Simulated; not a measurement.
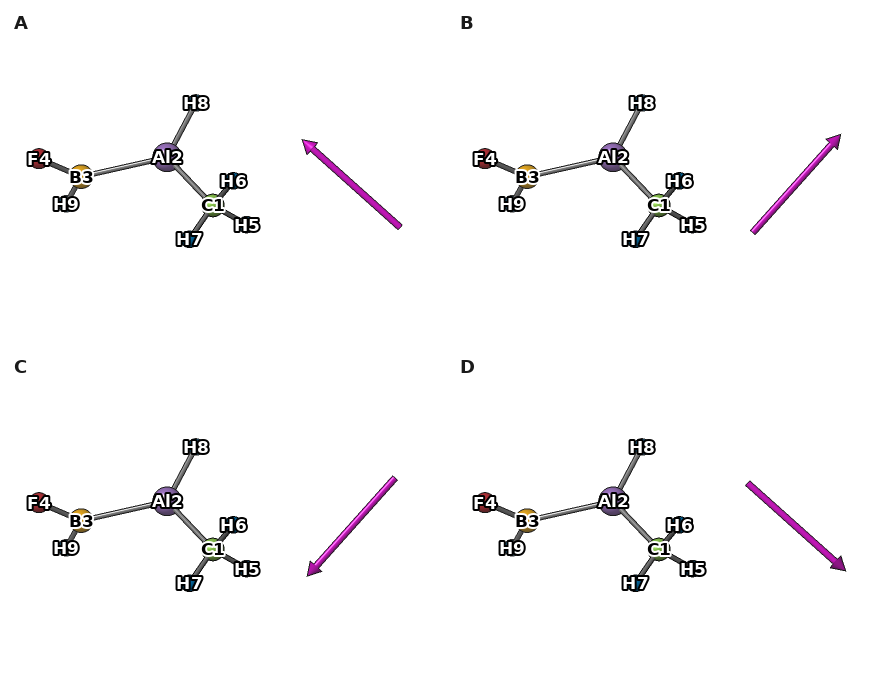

The same molecule four times, each with an arrow. Computed geometry: PBE0-D4/def2-TZVP optimisation. No frequency run is at hand to confirm it as a minimum. Method: RKS PBE0-D4/def2-TZVP.

**Which arrow points along the dipole moment, from the negative to the positive end?**

D. The dipole moment is 1.02 D; it points from the side of F4 to the side of H5 (the outermost atoms at the two ends).

Run time: a run of the PBE0-D4/def2-TZVP calculation behind this (9 atoms in its input) took 98 s on 2 threads of Intel Xeon 6975P-C. The host was shared with other jobs. The program was a development build.
